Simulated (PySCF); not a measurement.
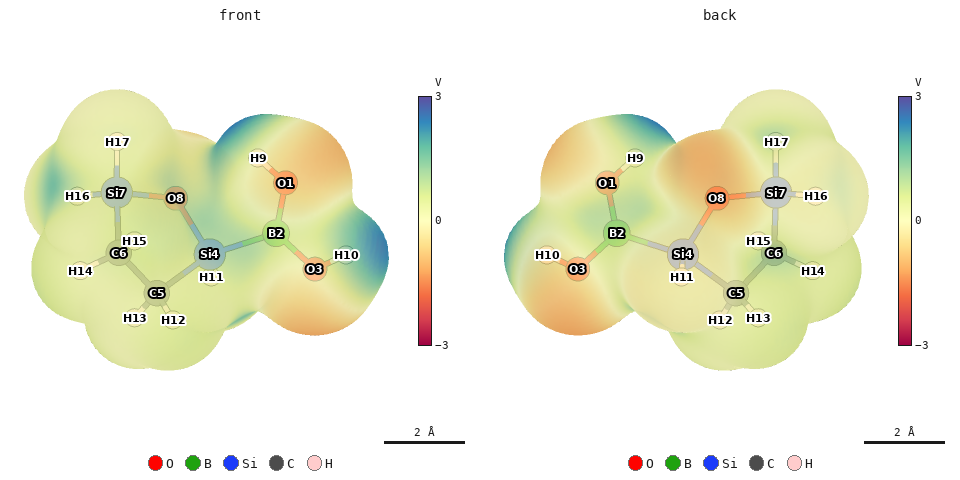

Figure 1: C2H9BO3Si2. The electrostatic potential painted on the density surface at 0.002 e/bohr³, seen from the front and from behind; red is negative and blue positive.

Geometry: GFN2-xTB.

Level of theory: CAM-B3LYP/def2-SVPD, SCF density, gas phase in PySCF.

```xyz
17

O     2.3343    1.3657    1.2672
B     2.2039    0.3973    0.3193
O     3.2917   -0.3635    0.0724
Si    0.5385    0.0962   -0.6814
C    -0.6042   -1.3830   -0.2180
C    -1.6165   -0.8918    0.8287
Si   -1.9215    0.9587    0.4919
O    -0.4838    1.3194   -0.1902
H     1.5580    1.9046    1.4146
H     4.0597   -0.1344    0.6026
H     0.5334    0.2046   -2.1510
H    -0.0714   -2.2629    0.1444
H    -1.1454   -1.6962   -1.1118
H    -2.5171   -1.5054    0.8146
H    -1.1842   -1.0045    1.8258
H    -2.9801    1.2161   -0.4791
H    -2.0024    1.7912    1.6896
```

Where is the surface potential most negative and most positive?

Answer. The most negative region (about −1.2 V) lies over O3 and O8, the most positive (about +2.4 V) over H9 and H10.

How polar is the molecule by this calculation?

Answer. Its dipole moment is 1.37 D.

The TDDFT CAM-B3LYP/def2-SVPD run behind this (17 atoms in its input) took 86 s on one thread of Arm Neoverse V2, with a peak memory of 1.1 GiB. The host was shared, so the time is rough.
